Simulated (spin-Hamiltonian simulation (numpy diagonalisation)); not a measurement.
# Ti³⁺ at 1.1 and 9.4 GHz

Powder spectra of Ti³⁺, simulated with one spin Hamiltonian at two microwave frequencies and drawn against g in place of the field. Parameters: spin S = 1/2; g⊥ = 1.8547 and g∥ = 1.9756; A⊥(⁴⁷Ti) = 29.2 MHz and A∥(⁴⁷Ti) = 68.3 MHz for the 7.4 % of Ti atoms that are ⁴⁷Ti; two neighbouring P atoms with an isotropic coupling of 37.6 MHz and a dipolar one of 1.70 MHz to ³¹P. The lines are 1.5 mT wide (peak to peak).

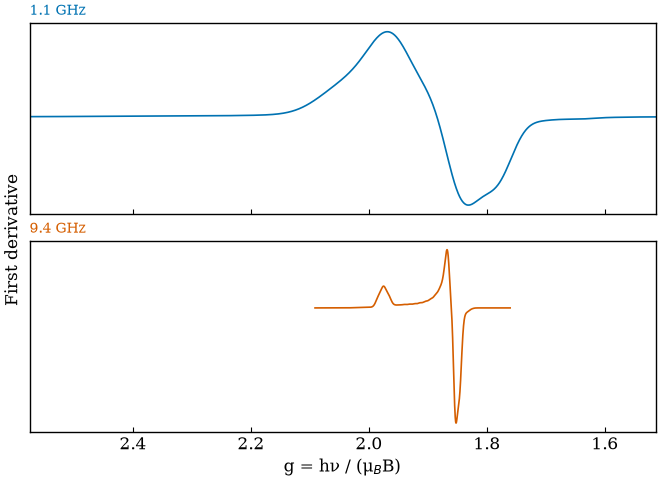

On this scale the two ends of the g tensor, 1.9756 and 1.8547, stay in place. In field they move apart in proportion to the frequency: 2.59 mT at 1.1 GHz and 22.2 mT at 9.4 GHz. Only 7.4 % of Ti atoms are ⁴⁷Ti, so the hyperfine coupling hardly shows.
